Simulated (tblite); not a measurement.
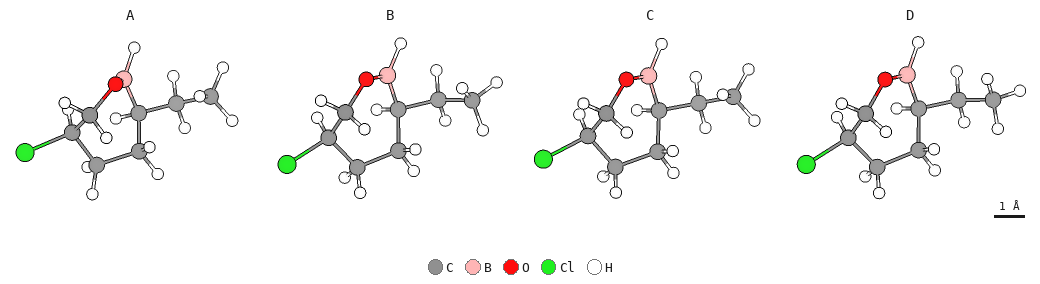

4 geometries from one relaxation of C₇H₁₄BClO, in shuffled order. Style: ball-and-stick. Shown at a tilt.

Computed with GFN2-xTB geometry optimisation, gas phase (tblite 0.8.0). 

**Order the frames from highest to lowest energy.**

A, C, B, D. They are steps 0, 23, 52, 109, at +30.6 kcal/mol, +2.81 kcal/mol, +1.11 kcal/mol relative to the last. An H atom moves most after the best rigid fit: 1.01 Å. Largest moves by element: H 1.01 Å, Cl 0.49 Å, O 0.47 Å, C 0.22 Å, B 0.19 Å. Some distances before and after: B–O 1.451 → 1.327 Å, C–C 1.474 → 1.539 Å, C–H 1.125 → 1.096 Å, C–C 1.504 → 1.529 Å. Bond angles that change, for instance: B–O–C 112.4° → 128.3°, C–B–H 111.1° → 120.7°, C–C–C 104.7° → 113.4°. Groups turn about C–C by about 50°, B–O by about 35°, C–O by about 30°. Over 109 geometry steps the energy falls by 30.6 kcal/mol.

The GFN2-xTB geometry optimisation behind this (24 atoms in its input) took 0.99 s (wall time) on one thread of Arm Neoverse V2, with a peak memory of 0.18 GiB. The host was shared, so the time is rough.
